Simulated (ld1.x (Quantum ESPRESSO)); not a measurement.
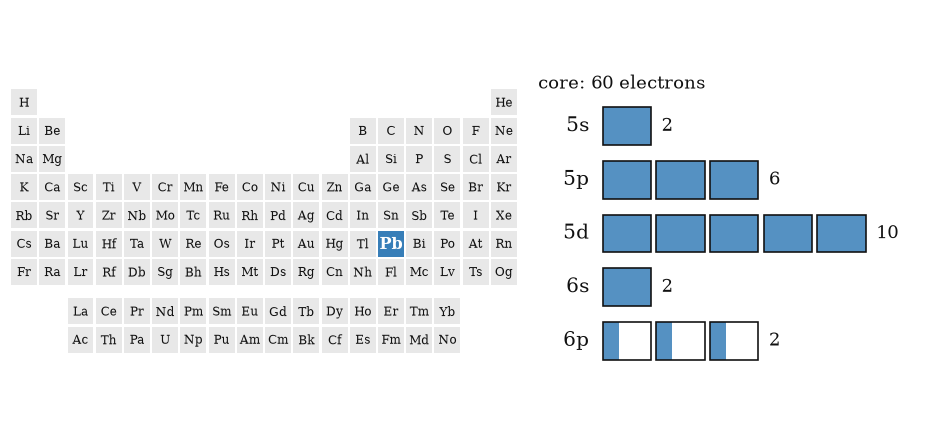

Left, the place of lead in the periodic table; right, the valence shells of the reference configuration: a box for each of the 2l + 1 orbitals, shaded by the share of the shell that is filled, with the electron count at the right.

Pseudopotential generation for Pb (part 1 of 2)

System: lead (Pb, Z = 82), core [Kr] 4d10 4f14, reference valence 5s2 5p6 5d10 6s2 6p2, valence charge 22.
Method: RRKJ potential, PBEsol, scalar-relativistic, made with ld1.x (Quantum ESPRESSO) 7.5.

**Input**
```
 &input
   title='Pb', zed=82., rel=1, dft='PBESOL', iswitch=3,
   config='[Xe] 4f14 5d10 6s2 6p2',
   nld=3, rlderiv=2.05, eminld=-13.0, emaxld=5.0, deld=0.04
 /
 &inputp
   pseudotype=2, tm=.false., lloc=0,
   nlcc=.true.,
   file_pseudopw='Pb.UPF', file_wfcaegen='ae.wfc', file_wfcncgen='nc.wfc', file_beta='beta', file_chi='chi'
 /
3
5P  2  1   6.00   0.00  1.70  1.70  0.0
5D  3  2  10.00   0.00  1.90  1.90  0.0
5S  1  0   2.00   0.00  1.25  1.25  0.0
 &test
   configts(1)='5s2 5p6 5d10 6s2 6p2'
 /
```

**Input of the test run**
```
 &input
   title='Pb', zed=82., rel=1, dft='PBESOL', iswitch=2,
   config='[Xe] 4f14 5d10 6s2 6p2'
 /
 &test
   file_pseudo='Pb.UPF', nconf=8,
   configts(1)='5s2 5p6 5d10 6s2 6p2',
   configts(2)='5s2 5p6 5d10 6s2 6p1',
   configts(3)='5s2 5p6 5d10 6s2 6p0',
   configts(4)='5s2 5p6 5d10 6s1 6p0',
   configts(5)='5s1 5p6 5d10 6s2 6p2',
   configts(6)='5s2 5p6 5d10 6s1 6p2',
   configts(7)='5s2 5p6 5d10 6s1 6p3',
   configts(8)='5s2 5p6 5d10 6s0 6p0'
 /
```

Hardware: 1 CPU thread, shared host.

Run as:
```bash
ld1.x < Pb.in > Pb.out
```

**Output**
```
     Program LD1 v.7.5
     --------------------------- All-electron run ----------------------------

     Pb
     scalar relativistic calculation

     atomic number is 82.00
     dft =PBESOL   lsd =0 sic =0 latt =0  beta=0.20 tr2=1.0E-14
     Exchange-correlation= PBESOL
                           (   1   4  10   8   0   0   0)
     mesh =1281 r(mesh) =  98.81810 a.u. xmin = -7.00 dx = 0.01250
     1 Ry =  13.60569312 eV, c = 137.03599908

     n l     nl                  e(Ry)          e(Ha)          e(eV)
     1 0     1S 1( 2.00)     -6475.8398     -3237.9199    -88108.2894
     2 0     2S 1( 2.00)     -1158.2906      -579.1453    -15759.3463
     2 1     2P 1( 6.00)      -993.4785      -496.7393    -13516.9642
     3 0     3S 1( 2.00)      -278.0358      -139.0179     -3782.8705
     3 1     3P 1( 6.00)      -230.7929      -115.3964     -3140.0971
     4 0     4S 1( 2.00)       -62.9210       -31.4605      -856.0843
     4 1     4P 1( 6.00)       -47.4412       -23.7206      -645.4706
     3 2     3D 1(10.00)      -182.6366       -91.3183     -2484.8977
     5 0     5S 1( 2.00)       -10.5977        -5.2989      -144.1891
     5 1     5P 1( 6.00)        -6.3071        -3.1535       -85.8118
     4 2     4D 1(10.00)       -29.5398       -14.7699      -401.9099
     4 3     4F 1(14.00)        -9.7707        -4.8854      -132.9376
     5 2     5D 1(10.00)        -1.5553        -0.7777       -21.1611
     6 0     6S 1( 2.00)        -0.8890        -0.4445       -12.0953
     6 1     6P 1( 2.00)        -0.2584        -0.1292        -3.5161

     final scf error:  4.7E-15 reached in  25 iterations

     Etot =  -41752.642117 Ry,  -20876.321058 Ha, -568073.635715 eV

     Ekin =   47205.166337 Ry,   23602.583169 Ha,  642259.007003 eV
     Encl = -104274.700598 Ry,  -52137.350299 Ha,-1418729.576833 eV
     Eh   =   16078.524406 Ry,    8039.262203 Ha,  218759.468933 eV
     Exc  =    -761.632261 Ry,    -380.816131 Ha,  -10362.534819 eV

     normalization and overlap integrals

     s(1S/1S) =  1.000000  <r> =   0.0160  <r2> =    0.0004  r(max) =   0.0099
     s(2S/2S) =  1.000000  <r> =   0.0676  <r2> =    0.0054  r(max) =   0.0575
     s(2P/2P) =  1.000000  <r> =   0.0614  <r2> =    0.0046  r(max) =   0.0476
     s(3S/3S) =  1.000000  <r> =   0.1746  <r2> =    0.0349  r(max) =   0.1622
     s(3P/3P) =  1.000000  <r> =   0.1765  <r2> =    0.0361  r(max) =   0.1622
     s(4S/4S) =  1.000000  <r> =   0.3843  <r2> =    0.1666  r(max) =   0.3609
     s(4P/4P) =  1.000000  <r> =   0.4101  <r2> =    0.1911  r(max) =   0.3842
     s(3D/3D) =  1.000000  <r> =   0.1600  <r2> =    0.0299  r(max) =   0.1311
     s(5S/5S) =  1.000000  <r> =   0.8531  <r2> =    0.8155  r(max) =   0.7932
     s(5P/5P) =  1.000000  <r> =   0.9769  <r2> =    1.0767  r(max) =   0.8766
     s(4D/4D) =  1.000000  <r> =   0.4311  <r2> =    0.2145  r(max) =   0.3890
     s(4F/4F) =  1.000000  <r> =   0.4539  <r2> =    0.2467  r(max) =   0.3476
     s(5D/5D) =  1.000000  <r> =   1.3058  <r2> =    1.9891  r(max) =   1.0707
     s(6S/6S) =  1.000000  <r> =   2.3081  <r2> =    6.0559  r(max) =   1.9509
     s(6P/6P) =  1.000000  <r> =   3.3518  <r2> =   13.1304  r(max) =   2.6334

     ------------------------ End of All-electron run ------------------------

     --------------------- Generating NC pseudopotential ---------------------

      Generating local pot.: lloc=0, matching radius rcloc =   1.2500

      Computing core charge for nlcc:

       r > 0.68 : true rho core
       r < 0.68 : rho core = a sin(br)/r    a=  65.98  b=   3.93

      Integrated core pseudo-charge :  18.81

      Wfc   5P  rcut= 1.679  Estimated cut-off energy=       66.37 Ry
      This function has    0 nodes for 0 < r <    1.679

      Wfc   5D  rcut= 1.903  Estimated cut-off energy=       65.75 Ry
      This function has    0 nodes for 0 < r <    1.903

     ------------------- End of pseudopotential generation -------------------

     --------------------------- All-electron run ----------------------------

     Pb
     scalar relativistic calculation

     atomic number is 82.00
     dft =PBESOL   lsd =0 sic =0 latt =0  beta=0.20 tr2=1.0E-14
     Exchange-correlation= PBESOL
                           (   1   4  10   8   0   0   0)
     mesh =1281 r(mesh) =  98.81810 a.u. xmin = -7.00 dx = 0.01250
     1 Ry =  13.60569312 eV, c = 137.03599908

     n l     nl                  e(Ry)          e(Ha)          e(eV)
     1 0     1S 1( 2.00)     -6475.8398     -3237.9199    -88108.2894
     2 0     2S 1( 2.00)     -1158.2906      -579.1453    -15759.3463
     2 1     2P 1( 6.00)      -993.4785      -496.7393    -13516.9642
     3 0     3S 1( 2.00)      -278.0358      -139.0179     -3782.8705
     3 1     3P 1( 6.00)      -230.7929      -115.3964     -3140.0971
     4 0     4S 1( 2.00)       -62.9210       -31.4605      -856.0843
     4 1     4P 1( 6.00)       -47.4412       -23.7206      -645.4706
     3 2     3D 1(10.00)      -182.6366       -91.3183     -2484.8977
     5 0     5S 1( 2.00)       -10.5977        -5.2989      -144.1891
     5 1     5P 1( 6.00)        -6.3071        -3.1535       -85.8118
     4 2     4D 1(10.00)       -29.5398       -14.7699      -401.9099
     4 3     4F 1(14.00)        -9.7707        -4.8854      -132.9376
     5 2     5D 1(10.00)        -1.5553        -0.7777       -21.1611
     6 0     6S 1( 2.00)        -0.8890        -0.4445       -12.0953
     6 1     6P 1( 2.00)        -0.2584        -0.1292        -3.5161

     final scf error:  4.7E-15 reached in  25 iterations

     Etot =  -41752.642117 Ry,  -20876.321058 Ha, -568073.635715 eV

     Ekin =   47205.166337 Ry,   23602.583169 Ha,  642259.007003 eV
     Encl = -104274.700598 Ry,  -52137.350299 Ha,-1418729.576833 eV
     Eh   =   16078.524406 Ry,    8039.262203 Ha,  218759.468933 eV
     Exc  =    -761.632261 Ry,    -380.816131 Ha,  -10362.534819 eV

     normalization and overlap integrals

     s(1S/1S) =  1.000000  <r> =   0.0160  <r2> =    0.0004  r(max) =   0.0099
     s(2S/2S) =  1.000000  <r> =   0.0676  <r2> =    0.0054  r(max) =   0.0575
     s(2P/2P) =  1.000000  <r> =   0.0614  <r2> =    0.0046  r(max) =   0.0476
     s(3S/3S) =  1.000000  <r> =   0.1746  <r2> =    0.0349  r(max) =   0.1622
     s(3P/3P) =  1.000000  <r> =   0.1765  <r2> =    0.0361  r(max) =   0.1622
     s(4S/4S) =  1.000000  <r> =   0.3843  <r2> =    0.1666  r(max) =   0.3609
     s(4P/4P) =  1.000000  <r> =   0.4101  <r2> =    0.1911  r(max) =   0.3842
     s(3D/3D) =  1.000000  <r> =   0.1600  <r2> =    0.0299  r(max) =   0.1311
     s(5S/5S) =  1.000000  <r> =   0.8531  <r2> =    0.8155  r(max) =   0.7932
     s(5P/5P) =  1.000000  <r> =   0.9769  <r2> =    1.0767  r(max) =   0.8766
     s(4D/4D) =  1.000000  <r> =   0.4311  <r2> =    0.2145  r(max) =   0.3890
     s(4F/4F) =  1.000000  <r> =   0.4539  <r2> =    0.2467  r(max) =   0.3476
     s(5D/5D) =  1.000000  <r> =   1.3058  <r2> =    1.9891  r(max) =   1.0707
     s(6S/6S) =  1.000000  <r> =   2.3081  <r2> =    6.0559  r(max) =   1.9509
     s(6P/6P) =  1.000000  <r> =   3.3518  <r2> =   13.1304  r(max) =   2.6334

     ------------------------ End of All-electron run ------------------------

     Computing logarithmic derivative in   2.03817
     Message from routine compute phi:
     negative determinant

      ld=  -1.287891 f2ae -4.666902 faenor  0.656644

       Warning: n=2, l=1 expected 0 nodes, found 1
       Setting wfc to zero for this iteration
       (This warning will only be printed once per wavefunction)

     Computing logarithmic derivative in   2.03817
     Computing the partial wave expansion
       no projector for channel:   0
     R is outside the sphere for l=    1 j= 0.00
     R is outside the sphere for l=    2 j= 0.00

     ---------------------- Testing the pseudopotential ----------------------

     Pb
     scalar relativistic calculation

     atomic number is 82.00   valence charge is 22.00
     dft =PBESOL   lsd =0 sic =0 latt =0  beta=0.20 tr2=1.0E-14
     mesh =1281 r(mesh) =  98.81810 xmin = -7.00 dx = 0.01250

     n l     nl             e AE (Ry)        e PS (Ry)    De AE-PS (Ry)
     1 0     5S   1( 2.00)      -10.59771      -10.59771        0.00000
     2 1     5P   1( 6.00)       -6.30705       -6.30705       -0.00000
     3 2     5D   1(10.00)       -1.55531       -1.55532        0.00000
     2 0     6S   1( 2.00)       -0.88899       -1.07694        0.18796  !
     3 1     6P   1( 2.00)       -0.25843       -0.27581        0.01738  !

     eps = 2.9E-15  iter = 21

     Etot =  -41752.642117 Ry,  -20876.321058 Ha, -568073.635715 eV
     Etotps =  -443.131902 Ry,    -221.565951 Ha,   -6029.116670 eV

     Ekin =     117.502257 Ry,      58.751129 Ha,    1598.699652 eV
     Encl =    -803.944610 Ry,    -401.972305 Ha,  -10938.223651 eV
     Ehrt =     324.379920 Ry,     162.189960 Ha,    4413.413647 eV
     Ecxc =     -89.602276 Ry,     -44.801138 Ha,   -1219.101077 eV
     (Ecc =     -48.580185 Ry,     -24.290093 Ha,    -660.967092 eV)
     Epseu=       8.532807 Ry,       4.266404 Ha,     116.094759 eV

     ---------------------- End of pseudopotential test ----------------------
```

**Output of the test run (extracts)**
```
     ---------------------- Testing the pseudopotential ----------------------

     Pb
     scalar relativistic calculation

     atomic number is 82.00   valence charge is 22.00
     dft =PBESOL   lsd =0 sic =0 latt =0  beta=0.20 tr2=1.0E-14
     mesh =1281 r(mesh) =  98.81810 xmin = -7.00 dx = 0.01250

     n l     nl             e AE (Ry)        e PS (Ry)    De AE-PS (Ry)
     1 0     5S   1( 2.00)      -10.59771      -10.59771        0.00000
     2 1     5P   1( 6.00)       -6.30705       -6.30705       -0.00000
     3 2     5D   1(10.00)       -1.55531       -1.55531        0.00000
     2 0     6S   1( 2.00)       -0.88899       -1.07694        0.18796  !
     3 1     6P   1( 2.00)       -0.25843       -0.27581        0.01738  !

     eps = 5.9E-15  iter = 21

     Etot =  -41752.642117 Ry,  -20876.321058 Ha, -568073.635714 eV
     Etotps =  -443.131895 Ry,    -221.565948 Ha,   -6029.116582 eV

     Ekin =     117.502264 Ry,      58.751132 Ha,    1598.699742 eV
     Encl =    -803.944609 Ry,    -401.972304 Ha,  -10938.223636 eV
     Ehrt =     324.379919 Ry,     162.189959 Ha,    4413.413630 eV
     Ecxc =     -89.602276 Ry,     -44.801138 Ha,   -1219.101077 eV
     (Ecc =     -48.580185 Ry,     -24.290093 Ha,    -660.967092 eV)
     Epseu=       8.532807 Ry,       4.266404 Ha,     116.094758 eV

     ---------------------- End of pseudopotential test ----------------------

     ---------------------- Testing the pseudopotential ----------------------

     Pb
     scalar relativistic calculation

     atomic number is 82.00   valence charge is 22.00
     dft =PBESOL   lsd =0 sic =0 latt =0  beta=0.20 tr2=1.0E-14
     mesh =1281 r(mesh) =  98.81810 xmin = -7.00 dx = 0.01250

     n l     nl             e AE (Ry)        e PS (Ry)    De AE-PS (Ry)
     1 0     5S   1( 2.00)      -11.16569      -11.19749        0.03180  !
     2 1     5P   1( 6.00)       -6.87529       -6.90672        0.03142  !
     3 2     5D   1(10.00)       -2.12137       -2.15145        0.03008  !
     2 0     6S   1( 2.00)       -1.41923       -1.64791        0.22868  !
     3 1     6P   1( 1.00)       -0.72590       -0.78070        0.05481  !

     eps = 7.1E-15  iter = 20

     Etot =  -41752.157179 Ry,  -20876.078590 Ha, -568067.037802 eV
     Etotps =  -442.611293 Ry,    -221.305646 Ha,   -6022.033423 eV
     dEtot_ae =       0.484938 Ry
     dEtot_ps =       0.520603 Ry,   Delta E=      -0.035665 Ry

     Ekin =     117.087811 Ry,      58.543905 Ha,    1593.060822 eV
     Encl =    -790.831987 Ry,    -395.415994 Ha,  -10759.817327 eV
     Ehrt =     311.649988 Ry,     155.824994 Ha,    4240.214100 eV
     Ecxc =     -89.069451 Ry,     -44.534725 Ha,   -1211.851615 eV
     (Ecc =     -48.580185 Ry,     -24.290093 Ha,    -660.967092 eV)
     Epseu=       8.552346 Ry,       4.276173 Ha,     116.360598 eV

     ---------------------- End of pseudopotential test ----------------------

     ---------------------- Testing the pseudopotential ----------------------

     Pb
     scalar relativistic calculation

     atomic number is 82.00   valence charge is 22.00
     dft =PBESOL   lsd =0 sic =0 latt =0  beta=0.20 tr2=1.0E-14
     mesh =1281 r(mesh) =  98.81810 xmin = -7.00 dx = 0.01250

     n l     nl             e AE (Ry)        e PS (Ry)    De AE-PS (Ry)
     1 0     5S   1( 2.00)      -11.83376      -11.89782        0.06406  !
     2 1     5P   1( 6.00)       -7.54340       -7.60620        0.06280  !
     3 2     5D   1(10.00)       -2.78377       -2.84332        0.05955  !
     2 0     6S   1( 2.00)       -2.02284       -2.30068        0.27784  !
     3 1     6P   1( 0.00)       -1.26054       -1.36035        0.09981  !

     eps = 2.3E-15  iter = 21

     Etot =  -41751.168859 Ry,  -20875.584430 Ha, -568053.591022 eV
     Etotps =  -441.545850 Ry,    -220.772925 Ha,   -6007.537333 eV
     dEtot_ae =       1.473258 Ry
     dEtot_ps =       1.586046 Ry,   Delta E=      -0.112788 Ry

     Ekin =     116.377714 Ry,      58.188857 Ha,    1583.399459 eV
     Encl =    -775.541781 Ry,    -387.770890 Ha,  -10551.783471 eV
     Ehrt =     297.457251 Ry,     148.728625 Ha,    4047.112070 eV
     Ecxc =     -88.426352 Ry,     -44.213176 Ha,   -1203.101804 eV
     (Ecc =     -48.580185 Ry,     -24.290093 Ha,    -660.967092 eV)
     Epseu=       8.587318 Ry,       4.293659 Ha,     116.836414 eV

     ---------------------- End of pseudopotential test ----------------------

     ---------------------- Testing the pseudopotential ----------------------

     Pb
     scalar relativistic calculation

     atomic number is 82.00   valence charge is 22.00
     dft =PBESOL   lsd =0 sic =0 latt =0  beta=0.20 tr2=1.0E-14
     mesh =1281 r(mesh) =  98.81810 xmin = -7.00 dx = 0.01250

     n l     nl             e AE (Ry)        e PS (Ry)    De AE-PS (Ry)
     1 0     5S   1( 2.00)      -12.70777      -12.86328        0.15551  !
     2 1     5P   1( 6.00)       -8.41560       -8.56054        0.14494  !
     3 2     5D   1(10.00)       -3.63577       -3.75982        0.12405  !
     2 0     6S   1( 1.00)       -2.75912       -3.12463        0.36551  !
     3 1     6P   1( 0.00)       -1.91227       -2.07062        0.15836  !

     eps = 2.6E-15  iter = 20

     Etot =  -41748.781689 Ry,  -20874.390844 Ha, -568021.111919 eV
     Etotps =  -438.837221 Ry,    -219.418610 Ha,   -5970.684558 eV
     dEtot_ae =       3.860428 Ry
     dEtot_ps =       4.294675 Ry,   Delta E=      -0.434247 Ry

     Ekin =     115.785909 Ry,      57.892954 Ha,    1575.347542 eV
     Encl =    -755.206217 Ry,    -377.603108 Ha,  -10275.104031 eV
     Ehrt =     279.242819 Ry,     139.621410 Ha,    3799.292106 eV
     Ecxc =     -87.382201 Ry,     -43.691100 Ha,   -1188.895407 eV
     (Ecc =     -48.580185 Ry,     -24.290093 Ha,    -660.967092 eV)
     Epseu=       8.722469 Ry,       4.361234 Ha,     118.675232 eV

     ---------------------- End of pseudopotential test ----------------------

     ---------------------- Testing the pseudopotential ----------------------

     Pb
     scalar relativistic calculation

     atomic number is 82.00   valence charge is 22.00
     dft =PBESOL   lsd =0 sic =0 latt =0  beta=0.20 tr2=1.0E-14
     mesh =1281 r(mesh) =  98.81810 xmin = -7.00 dx = 0.01250

     n l     nl             e AE (Ry)        e PS (Ry)    De AE-PS (Ry)
     1 0     5S   1( 1.00)      -11.79184      -11.81283        0.02100  !
     2 1     5P   1( 6.00)       -7.44155       -7.46192        0.02037  !
     3 2     5D   1(10.00)       -2.55772       -2.55328       -0.00443
     2 0     6S   1( 2.00)       -1.60550       -1.87532        0.26981  !
     3 1     6P   1( 2.00)       -0.83885       -0.88660        0.04776  !

     eps = 2.8E-15  iter = 19

     Etot =  -41741.469683 Ry,  -20870.734841 Ha, -567921.627008 eV
     Etotps =  -431.939510 Ry,    -215.969755 Ha,   -5876.836426 eV
     dEtot_ae =      11.172434 Ry
     dEtot_ps =      11.192385 Ry,   Delta E=      -0.019951 Ry

     Ekin =     121.371444 Ry,      60.685722 Ha,    1651.342621 eV
     Encl =    -776.871291 Ry,    -388.435645 Ha,  -10569.872379 eV
     Ehrt =     302.566838 Ry,     151.283419 Ha,    4116.631549 eV
     Ecxc =     -87.963820 Ry,     -43.981910 Ha,   -1196.808735 eV
     (Ecc =     -48.580185 Ry,     -24.290093 Ha,    -660.967092 eV)
     Epseu=       8.957318 Ry,       4.478659 Ha,     121.870518 eV

     ---------------------- End of pseudopotential test ----------------------

     ---------------------- Testing the pseudopotential ----------------------

     Pb
     scalar relativistic calculation

     atomic number is 82.00   valence charge is 22.00
     dft =PBESOL   lsd =0 sic =0 latt =0  beta=0.20 tr2=1.0E-14
     mesh =1281 r(mesh) =  98.81810 xmin = -7.00 dx = 0.01250

     n l     nl             e AE (Ry)        e PS (Ry)    De AE-PS (Ry)
     1 0     5S   1( 2.00)      -11.30264      -11.38475        0.08210  !
     2 1     5P   1( 6.00)       -7.01150       -7.08612        0.07462  !
     3 2     5D   1(10.00)       -2.24812       -2.30757        0.05945  !
     2 0     6S   1( 1.00)       -1.50430       -1.76015        0.25585  !
     3 1     6P   1( 2.00)       -0.78957       -0.84835        0.05878  !

     eps = 2.0E-15  iter = 18

     Etot =  -41751.453185 Ry,  -20875.726593 Ha, -568057.459479 eV
     Etotps =  -441.721689 Ry,    -220.860844 Ha,   -6009.929740 eV
     dEtot_ae =       1.188931 Ry
     dEtot_ps =       1.410207 Ry,   Delta E=      -0.221276 Ry

     Ekin =     117.497967 Ry,      58.748983 Ha,    1598.641281 eV
     Encl =    -787.398903 Ry,    -393.699452 Ha,  -10713.107845 eV
     Ehrt =     308.308578 Ry,     154.154289 Ha,    4194.751906 eV
     Ecxc =     -88.765278 Ry,     -44.382639 Ha,   -1207.713128 eV
     (Ecc =     -48.580185 Ry,     -24.290093 Ha,    -660.967092 eV)
     Epseu=       8.635947 Ry,       4.317974 Ha,     117.498047 eV

     ---------------------- End of pseudopotential test ----------------------
```

(Continued in part 2.) Outcome of the run: generated; the pseudo-atom misses its reference levels by up to 2.56 eV (6s, which has no pseudo-wave of its own); ld1.x warns of wrong node counts.

The run behind this took 1.5 s on one thread (processor not recorded).
